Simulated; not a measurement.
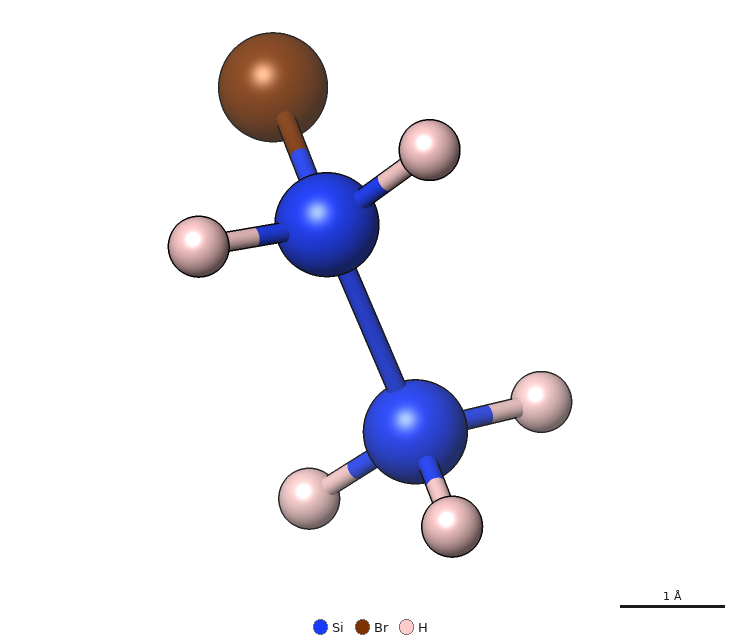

Rendered structure (ball-and-stick style). Every bond is drawn as one stick, whatever its order.

The geometry was computed by an optimisation with PBE0-D4/def2-TZVP.

**Which formula does it have?**

BrH₅Si₂, 8 atoms: 1 bromine, 5 hydrogen and 2 silicon.

**Which point group does it belong to?**

Cs.

More results for the same structure follow; atom numbers are the same in all pictures, views and colours differ.

### Shape

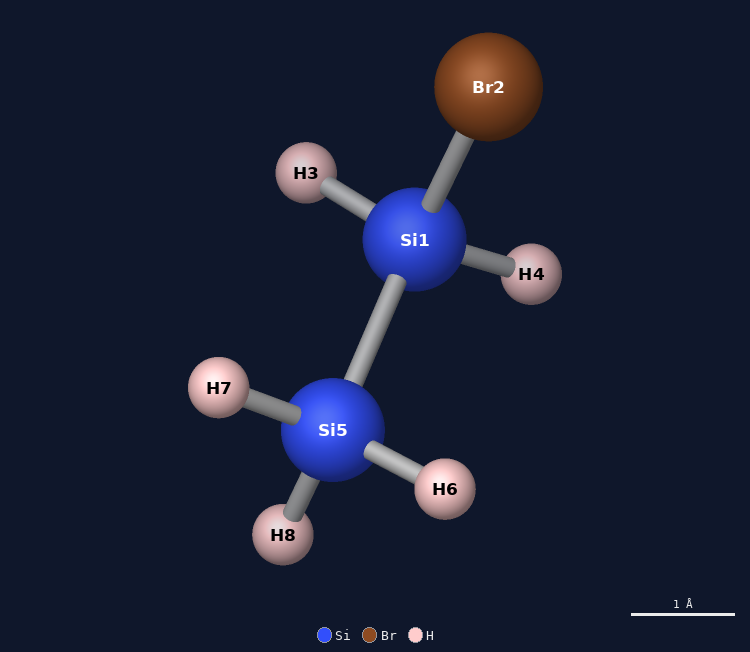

**What is the geometry at Si1?**

Si1 has 4 neighbours (Br2 at 2.23, H3 at 1.48, H4 at 1.48, Si5 at 2.34 Å); the arrangement is tetrahedral.

**How are the neighbours of atom 5 arranged?**

Si5 has 4 neighbours (Si1 at 2.34, H6 at 1.49, H7 at 1.49, H8 at 1.49 Å); the arrangement is tetrahedral.

### Thermal motion

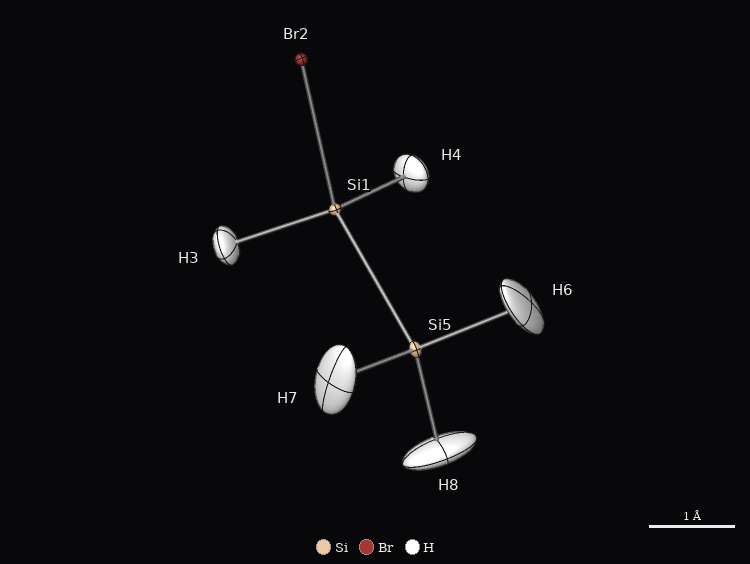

Displacement ellipsoids at the 50 % level, from the internal vibrations of the free molecule (harmonic, no overall translation or rotation; no half-axis is drawn under 0.075 Å). Vibrations computed with RKS PBE0-D4/def2-TZVP. Temperature: 100 K.

**Which atom moves most?**

H8, with U_eq = 0.0463 Å².

**Does H7 move more along its bond or across it?**

Across it: the root-mean-square amplitude is 0.087 Å along the bond and up to 0.309 Å across, since bending and torsion are softer than stretching.

Give the displacement parameters, one line for each set of equivalent atoms.

| atom | U_eq (Å²) | rms amplitudes (Å) |
| --- | --- | --- |
| Si1 | 0.0014 | 0.025, 0.031, 0.053 |
| Br2 | 0.00036 | 0.007, 0.009, 0.031 |
| H3, H4 | 0.0202 | 0.091, 0.152, 0.171 |
| Si5 | 0.0017 | 0.012, 0.022, 0.066 |
| H6, H7 | 0.0456 | 0.087, 0.185, 0.308 |
| H8 | 0.0463 | 0.103, 0.183, 0.308 |

### Vibrations

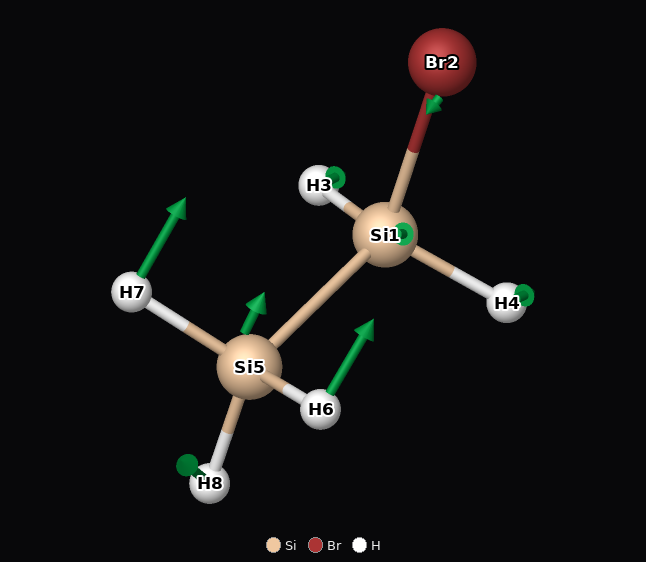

The arrows show one normal mode. Harmonic vibrations computed with RKS PBE0-D4/def2-TZVP at a stationary point of the same level.

**At what wavenumber does it lie?**

98 cm⁻¹; it is mode 1 of 18 counted from the lowest.

### Electronic properties

Method: RKS r2SCAN0-D4/def2-TZVPP.

**Give the dispersion correction at this level.**

−5.0 kJ/mol.

### Dipole moment

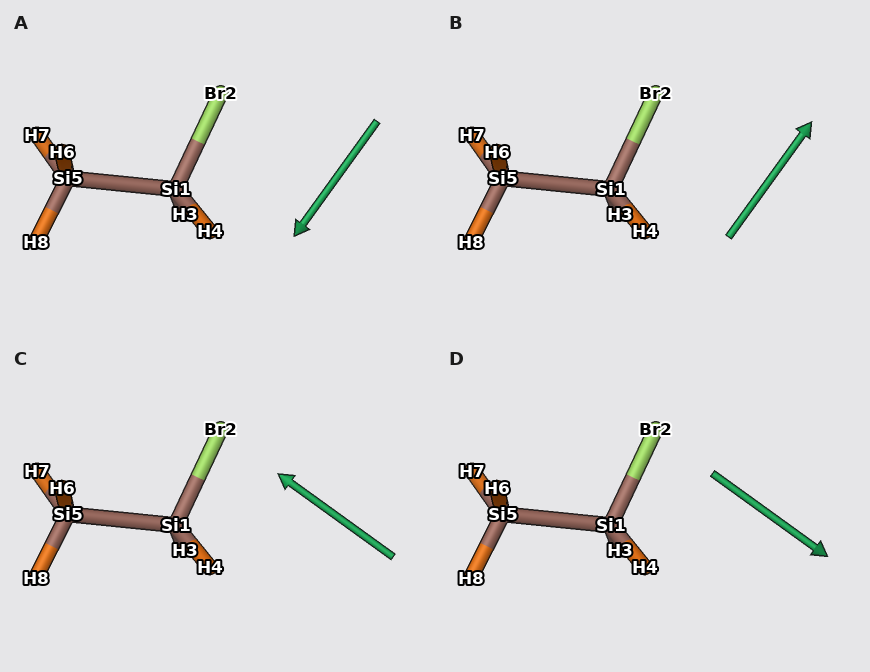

The same molecule four times, each with an arrow. Properties computed with RKS PBE0-D4/def2-TZVP.

**Which arrow points along the dipole moment, from the negative to the positive end?**

A. The dipole moment is 1.42 D; it points from the side of Br2 to the side of H8 (the outermost atoms at the two ends).

Wall-clock times with 8 atoms in the input: r2SCAN0-D4/def2-TZVPP, 3.9 s; PBE0-D4/def2-TZVP relaxation, 12 s; PBE0-D4/def2-TZVP vibrational analysis, 79 s. They ran on 4 threads of Arm Neoverse V1. Launch command: `dft run in.yaml --threads 4 --pin off --events-out ev --progress --plain --max-ram 9574MiB`. This isn't a like-for-like benchmark. The hosts were shared, and the program was a development build.
